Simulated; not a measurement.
# AlNH5F3: geometry relaxation

System: AlNH5F3.
Method: RKS r2SCAN-D4/def2-SVP.

It belongs to a series of runs on one base structure; here: end point B relaxed. Figures and captions count atoms from 1; the log counts them from 0 in places.

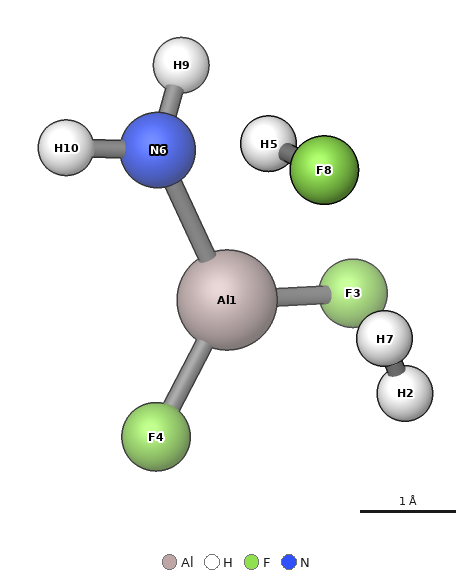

*The structure as given in the input (ball-and-stick view, seen at a tilt; atoms are numbered from 1 in the order of the input). Sticks mark near contacts.*

**The input**
```yaml
crystal:
  periodic: [false, false, false]
  atoms:
    - { symbol: Al, position_ang: [-0.988811, -0.572806, 0.61622] }
    - { symbol: H, position_ang: [1.712546, -1.087349, 1.216481] }
    - { symbol: F, position_ang: [-0.99952, -2.185136, 0.256937] }
    - { symbol: F, position_ang: [-1.01626, -0.053005, 2.184507] }
    - { symbol: H, position_ang: [1.204701, 0.973055, -1.044271] }
    - { symbol: "N", position_ang: [-1.066579, 0.674557, -0.765351] }
    - { symbol: H, position_ang: [1.790861, -0.613908, 0.700615] }
    - { symbol: F, position_ang: [2.098929, 0.854078, -0.884956] }
    - { symbol: H, position_ang: [-1.358952, 0.383192, -1.696052] }
    - { symbol: H, position_ang: [-1.377014, 1.627323, -0.584031] }
basis:
  gaussian: { orbitals: def2-SVP }
hamiltonian:
  xc: r2scan
  dispersion: d4
relax:
  f_tol: 0.03
  max_steps: 50
```

Hardware: 2 threads of Intel Xeon (Granite Rapids), 16 GiB of memory available, shared host.

Run as:
```bash
dft run input.yaml --threads 2 --pin off --max-ram 3072MiB --backend cpu --events-out ev --progress --plain --runs-dir out
```

**What the program printed**
```
The last accepted step is kept in [file] (removed where the run ends without a failure and the disk answers)
Engine: dft, x86_64-unknown-linux-gnu
Functional definition: r2SCAN
  parameter k0 = 0.174
  parameter k1 = 0.065
  parameter a1 = 4.9479
  exchange = r2scan_x(k0 = k0, k1 = k1, a1 = a1)
  correlation = r2scan_c
1099 factors; their error is unknown
mean field evaluation 1: about -16297.6862 eV, gradient 7.9e1 eV
mean field evaluation 2: about -16274.2298 eV, gradient 1.3e2 eV
mean field evaluation 4: about -16308.5155 eV, gradient 8.4e0 eV
mean field evaluation 8: about -16308.6406 eV, gradient 1.0e-1 eV
mean field evaluation 16: about -16308.5811 eV, gradient 3.9e-5 eV
mean field -16308.58111282 eV, -599.3293015429 hartree, gradient 3.9e-5 eV, S^2 0.000000; 0 other end points of the search recorded, 0 dependent functions left out
the calculation of the forces begins
reference -16308.58112495 eV, -599.3293019885 hartree; 26, 26 occupied and 73, 73 virtual orbitals, 1099 factors
relax step   1: F+E_penalty+E_count = -16308.61876394 eV  Δ(F+E_penalty+E_count) = +0.000e0 eV  max|allowed force component| = 1.782e0 eV/Å  Δτ_max = 0.0000 Å  (27 SCF iters, accepted)
these checks for a lower state are left out or cut short: starts, cluster_reference, orbital_swaps, neighbouring_geometries, increment
1099 factors; their error is unknown
mean field -16308.89036648 eV, -599.3406664052 hartree, gradient 1.8e-5 eV, S^2 0.000000; 0 other end points of the search recorded, 0 dependent functions left out
the calculation of the forces begins
reference -16308.89037855 eV, -599.3406668488 hartree; 26, 26 occupied and 73, 73 virtual orbitals, 1099 factors
relax step   2: F+E_penalty+E_count = -16308.92894313 eV  Δ(F+E_penalty+E_count) = -3.102e-1 eV  max|allowed force component| = 4.671e-1 eV/Å  Δτ_max = 0.1949 Å  (28 SCF iters, accepted)
these checks for a lower state are left out or cut short: starts, cluster_reference, orbital_swaps, neighbouring_geometries, increment
1099 factors; their error is unknown
mean field -16309.03824873 eV, -599.3461009777 hartree, gradient 1.2e-5 eV, S^2 0.000000; 0 other end points of the search recorded, 0 dependent functions left out
the calculation of the forces begins
reference -16309.03826079 eV, -599.3461014207 hartree; 26, 26 occupied and 73, 73 virtual orbitals, 1099 factors
relax step   3: F+E_penalty+E_count = -16309.07771301 eV  Δ(F+E_penalty+E_count) = -1.488e-1 eV  max|allowed force component| = 7.422e-1 eV/Å  Δτ_max = 0.1984 Å  (29 SCF iters, accepted)
these checks for a lower state are left out or cut short: starts, cluster_reference, orbital_swaps, neighbouring_geometries, increment
1099 factors; their error is unknown
mean field evaluation 32: about -16308.9937 eV, gradient 7.4e0 eV
mean field -16309.12374483 eV, -599.3492429013 hartree, gradient 2.2e-5 eV, S^2 0.000000; 0 other end points of the search recorded, 0 dependent functions left out
the calculation of the forces begins
reference -16309.12375690 eV, -599.3492433448 hartree; 26, 26 occupied and 73, 73 virtual orbitals, 1099 factors
relax step   4: F+E_penalty+E_count = -16309.16143087 eV  Δ(F+E_penalty+E_count) = -8.372e-2 eV  max|allowed force component| = 3.074e-1 eV/Å  Δτ_max = 0.1949 Å  (28 SCF iters, accepted)
these checks for a lower state are left out or cut short: starts, cluster_reference, orbital_swaps, neighbouring_geometries, increment
1099 factors; their error is unknown
mean field -16309.14166613 eV, -599.3499014968 hartree, gradient 2.5e-5 eV, S^2 0.000000; 0 other end points of the search recorded, 0 dependent functions left out
the calculation of the forces begins
reference -16309.14167816 eV, -599.3499019392 hartree; 26, 26 occupied and 73, 73 virtual orbitals, 1099 factors
relax step   5: F+E_penalty+E_count = -16309.17944676 eV  Δ(F+E_penalty+E_count) = -1.802e-2 eV  max|allowed force component| = 2.963e-1 eV/Å  Δτ_max = 0.1818 Å  (28 SCF iters, accepted)
these checks for a lower state are left out or cut short: starts, cluster_reference, orbital_swaps, neighbouring_geometries, increment
1099 factors; their error is unknown
mean field -16309.15111827 eV, -599.3502488566 hartree, gradient 2.4e-5 eV, S^2 0.000000; 0 other end points of the search recorded, 0 dependent functions left out
the calculation of the forces begins
reference -16309.15113035 eV, -599.3502493005 hartree; 26, 26 occupied and 73, 73 virtual orbitals, 1099 factors
relax step   6: F+E_penalty+E_count = -16309.18883979 eV  Δ(F+E_penalty+E_count) = -9.393e-3 eV  max|allowed force component| = 1.409e-1 eV/Å  Δτ_max = 0.0482 Å  (28 SCF iters, accepted)
these checks for a lower state are left out or cut short: starts, cluster_reference, orbital_swaps, neighbouring_geometries, increment
1099 factors; their error is unknown
mean field -16309.15208695 eV, -599.3502844553 hartree, gradient 2.4e-5 eV, S^2 0.000000; 0 other end points of the search recorded, 0 dependent functions left out
the calculation of the forces begins
reference -16309.15209902 eV, -599.3502848988 hartree; 26, 26 occupied and 73, 73 virtual orbitals, 1099 factors
relax step   7: F+E_penalty+E_count = -16309.18980808 eV  Δ(F+E_penalty+E_count) = -9.683e-4 eV  max|allowed force component| = 8.607e-2 eV/Å  Δτ_max = 0.0100 Å  (30 SCF iters, accepted)
these checks for a lower state are left out or cut short: starts, cluster_reference, orbital_swaps, neighbouring_geometries, increment
1099 factors; their error is unknown
mean field evaluation 64: about -16309.1527 eV, gradient 7.5e-4 eV
mean field -16309.15267869 eV, -599.3503062011 hartree, gradient 2.4e-5 eV, S^2 0.000000; 0 other end points of the search recorded, 0 dependent functions left out
the calculation of the forces begins
reference -16309.15269076 eV, -599.3503066445 hartree; 26, 26 occupied and 73, 73 virtual orbitals, 1099 factors
relax step   8: F+E_penalty+E_count = -16309.19040683 eV  Δ(F+E_penalty+E_count) = -5.988e-4 eV  max|allowed force component| = 2.294e-2 eV/Å  Δτ_max = 0.0064 Å  (30 SCF iters, accepted)
```

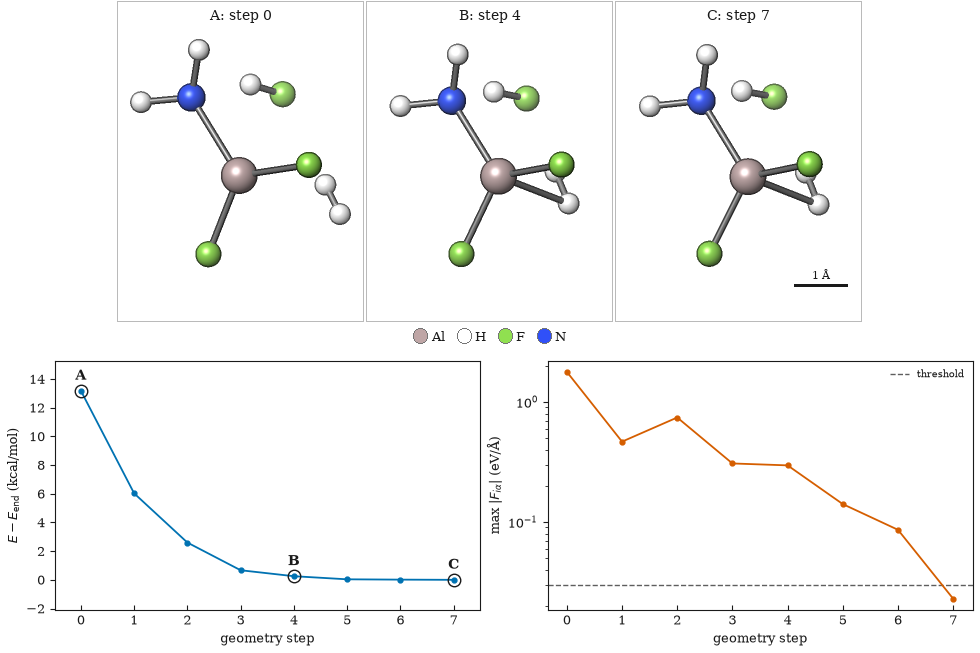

*Frames of the relaxation (ball-and-stick view, seen at a tilt) above the curves, on which the letters mark them (the first geometry is step 0 here and step 1 in the log).*

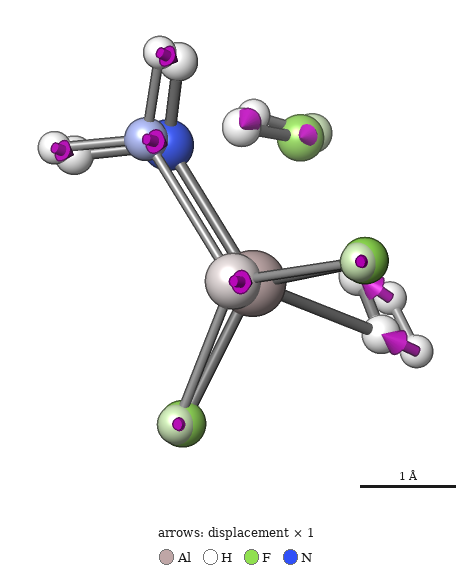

*Start (faint) and end (solid) with the displacements as pink arrows, at true length (ball-and-stick view, seen at a tilt). The two geometries are laid on each other by the best rigid fit.*

The atom that moves furthest after the best rigid fit is H2 (0.51 Å). By element the largest moves are H 0.51 Å, N 0.36 Å, Al 0.34 Å, F 0.28 Å. Distances before and after: Al1–H2 2.815 → 1.976 Å, H2–H7 0.705 → 0.784 Å, H5–F8 0.916 → 0.985 Å, Al1–N6 1.863 → 1.815 Å. Among the angles that change: H9–N6–H10 110.1° → 107.8°. Over 7 geometry steps the energy falls by 13.2 kcal/mol. The largest force component goes from 1.8 to 0.023 eV/Å. (Atoms are counted from 1 in the order of the input.)

```
1099 factors; their error is unknown
mean field -16309.15267869 eV, -599.3503062011 hartree, gradient 2.4e-5 eV, S^2 0.000000; 1 other end points of the search recorded, 0 dependent functions left out
the calculation of the forces begins
reference -16309.15269076 eV, -599.3503066446 hartree; 26, 26 occupied and 73, 73 virtual orbitals, 1099 factors
Total energy: -16309.19041890 eV, -599.3516931283 hartree
Atom 0 at    -0.644064    -0.579858     0.631571 Å, force     0.003089    -0.022368     0.022937 eV/Å
Atom 1 at     1.250156    -0.952705     1.052185 Å, force     0.001715     0.019027    -0.021451 eV/Å
Atom 2 at    -0.882598    -2.175633     0.249461 Å, force    -0.000330     0.004418    -0.019984 eV/Å
Atom 3 at    -0.906711    -0.038382     2.176469 Å, force    -0.000177     0.021242    -0.006646 eV/Å
Atom 4 at     0.847610     0.857095    -0.923504 Å, force    -0.008606     0.004510    -0.004644 eV/Å
Atom 5 at    -0.719968     0.633979    -0.715448 Å, force     0.005555     0.005897    -0.007588 eV/Å
Atom 6 at     1.434726    -0.431813     0.495485 Å, force    -0.003225    -0.015320     0.016806 eV/Å
Atom 7 at     1.827366     0.807235    -0.840526 Å, force     0.007115    -0.005631     0.006746 eV/Å
Atom 8 at    -1.091953     0.327764    -1.614834 Å, force    -0.002183    -0.008202     0.003810 eV/Å
Atom 9 at    -1.114662     1.552317    -0.510759 Å, force    -0.002955    -0.003573     0.010012 eV/Å
Dipole moment:    -0.307369     0.247723    -0.288602 e Å
```

**Trajectory as extended XYZ (Å, eV, eV/Å), 8 frames, from step=1 to step=8**
```
10
Properties=species:S:1:pos:R:3:forces:R:3 step=1 energy=-16308.61876
Al   -0.9888   -0.5728    0.6162    0.1096   1.1732  -1.2538
H     1.7125   -1.0873    1.2165   -0.4393  -1.6403   1.7821
F    -0.9995   -2.1851    0.2569   -0.0040  -0.0007  -0.0081
F    -1.0163   -0.0530    2.1845   -0.0073  -0.0005  -0.0146
H     1.2047    0.9731   -1.0443   -1.3396   0.0771  -0.1238
N    -1.0666    0.6746   -0.7654    0.4667  -1.1236   1.2458
H     1.7909   -0.6139    0.7006    0.2701   1.6223  -1.7669
F     2.0989    0.8541   -0.8850    0.9305  -0.0856   0.1237
H    -1.3590    0.3832   -1.6961    0.0046   0.0286   0.0286
H    -1.3770    1.6273   -0.5840    0.0086  -0.0506  -0.0129
10
Properties=species:S:1:pos:R:3:forces:R:3 step=2 energy=-16308.92894
Al   -0.8616   -0.5497    0.5935   -0.0182   0.3500  -0.3557
H     1.5710   -1.1059    1.2326   -0.1174   0.0728  -0.0828
F    -0.9798   -2.1619    0.2352    0.0894   0.0746  -0.0003
F    -0.9993   -0.0328    2.1609    0.0880  -0.0115  -0.0879
H     1.0232    0.9238   -0.9931   -0.4272   0.0084  -0.0216
N    -0.9357    0.6659   -0.7539    0.3984  -0.4222   0.4671
H     1.7821   -0.6046    0.6908   -0.1453  -0.0157   0.0147
F     1.9626    0.8958   -0.9352    0.0001  -0.0516   0.0570
H    -1.2722    0.3673   -1.6688    0.0664   0.0168   0.0142
H    -1.2905    1.6023   -0.5620    0.0658  -0.0215  -0.0047
10
Properties=species:S:1:pos:R:3:forces:R:3 step=3 energy=-16309.07771
Al   -0.7752   -0.5452    0.5913    0.4456  -0.2464   0.2958
H     1.3890   -1.0720    1.1907    0.0651   0.2728  -0.2961
F    -0.8937   -2.1584    0.2329   -0.0545   0.0860  -0.0292
F    -0.9167   -0.0290    2.1593   -0.0551   0.0181  -0.0992
H     0.8266    0.9035   -0.9762   -0.5364  -0.0580   0.0470
N    -0.7829    0.6555   -0.7392   -0.3252   0.1615  -0.1916
H     1.6620   -0.5729    0.6547   -0.3588  -0.1947   0.2045
F     1.7763    0.8696   -0.9121    0.7422   0.0035   0.0169
H    -1.1329    0.3599   -1.6526    0.0388   0.0174   0.0568
H    -1.1525    1.5889   -0.5488    0.0382  -0.0602  -0.0048
10
Properties=species:S:1:pos:R:3:forces:R:3 step=4 energy=-16309.16143
Al   -0.6239   -0.5559    0.6056   -0.2184  -0.2275   0.2636
H     1.2543   -1.0325    1.1440    0.0511   0.0324  -0.0369
F    -0.8620   -2.1570    0.2364    0.0625   0.0532  -0.0247
F    -0.8874   -0.0309    2.1587    0.0647   0.0190  -0.0667
H     0.8357    0.8856   -0.9568   -0.2321   0.0470  -0.0570
N    -0.7475    0.6449   -0.7270   -0.0287   0.1327  -0.1524
H     1.4804   -0.5269    0.6010   -0.0399   0.0855  -0.0921
F     1.8035    0.8685   -0.9103    0.3074  -0.1090   0.1269
H    -1.1162    0.3386   -1.6277    0.0166  -0.0119   0.0211
H    -1.1370    1.5657   -0.5238    0.0167  -0.0215   0.0182
10
Properties=species:S:1:pos:R:3:forces:R:3 step=5 energy=-16309.17945
Al   -0.6501   -0.5723    0.6234    0.0576  -0.2629   0.2963
H     1.2375   -0.9344    1.0346   -0.0648  -0.1225   0.1304
F    -0.8568   -2.1785    0.2546   -0.0456   0.0855  -0.0370
F    -0.8828   -0.0453    2.1813   -0.0425   0.0282  -0.0965
H     0.8644    0.8446   -0.9105    0.0611   0.0069  -0.0077
N    -0.7403    0.6336   -0.7148    0.1316   0.1159  -0.1266
H     1.4047   -0.4160    0.4786    0.1134   0.0593  -0.0607
F     1.8417    0.7779   -0.8108   -0.1662   0.0740  -0.0835
H    -1.0986    0.3319   -1.6202   -0.0205  -0.0077  -0.0227
H    -1.1197    1.5585   -0.5162   -0.0240   0.0234   0.0081
10
Properties=species:S:1:pos:R:3:forces:R:3 step=6 energy=-16309.18884
Al   -0.6442   -0.5804    0.6321   -0.0632  -0.1274   0.1409
H     1.2515   -0.9468    1.0479   -0.0138  -0.0415   0.0439
F    -0.8910   -2.1781    0.2548    0.0322   0.0610  -0.0179
F    -0.9155   -0.0458    2.1802    0.0328   0.0138  -0.0643
H     0.8524    0.8601   -0.9280   -0.0532  -0.0125   0.0131
N    -0.7241    0.6294   -0.7101    0.0485   0.0926  -0.1025
H     1.4362   -0.4284    0.4929    0.0039   0.0337  -0.0365
F     1.8294    0.8097   -0.8449    0.0452   0.0038  -0.0028
H    -1.0867    0.3270   -1.6145   -0.0158  -0.0089   0.0137
H    -1.1081    1.5532   -0.5103   -0.0166  -0.0147   0.0125
10
Properties=species:S:1:pos:R:3:forces:R:3 step=7 energy=-16309.18981
Al   -0.6446   -0.5792    0.6309   -0.0246  -0.0785   0.0861
H     1.2470   -0.9532    1.0541    0.0117   0.0105  -0.0121
F    -0.8823   -2.1772    0.2527    0.0076   0.0373  -0.0214
F    -0.9068   -0.0428    2.1789    0.0081   0.0194  -0.0405
H     0.8491    0.8600   -0.9274   -0.0258  -0.0047   0.0053
N    -0.7226    0.6325   -0.7136    0.0197   0.0430  -0.0489
H     1.4331   -0.4336    0.4980   -0.0017  -0.0048   0.0053
F     1.8274    0.8109   -0.8457    0.0269  -0.0061   0.0075
H    -1.0892    0.3287   -1.6158   -0.0105  -0.0105   0.0057
H    -1.1112    1.5539   -0.5119   -0.0116  -0.0055   0.0130
10
Properties=species:S:1:pos:R:3:forces:R:3 step=8 energy=-16309.19041
Al   -0.6441   -0.5799    0.6316    0.0031  -0.0224   0.0229
H     1.2502   -0.9527    1.0522    0.0017   0.0190  -0.0215
F    -0.8826   -2.1756    0.2495   -0.0003   0.0044  -0.0200
F    -0.9067   -0.0384    2.1765   -0.0002   0.0212  -0.0066
H     0.8476    0.8571   -0.9235   -0.0086   0.0045  -0.0046
N    -0.7200    0.6340   -0.7154    0.0056   0.0059  -0.0076
H     1.4347   -0.4318    0.4955   -0.0032  -0.0153   0.0168
F     1.8274    0.8072   -0.8405    0.0071  -0.0056   0.0067
H    -1.0920    0.3278   -1.6148   -0.0022  -0.0082   0.0038
H    -1.1147    1.5523   -0.5108   -0.0030  -0.0036   0.0100
```

**Key numbers**

| quantity | value |
| --- | --- |
| outcome | converged |
| total energy | −16309.1904 eV |
| mean-field energy | −16309.1527 eV |
| largest force (length of the vector) at the end | 0.032 eV/Å |
| wall time | 12 s (CPU time 23 s) |
| peak memory | 0.18 GiB |
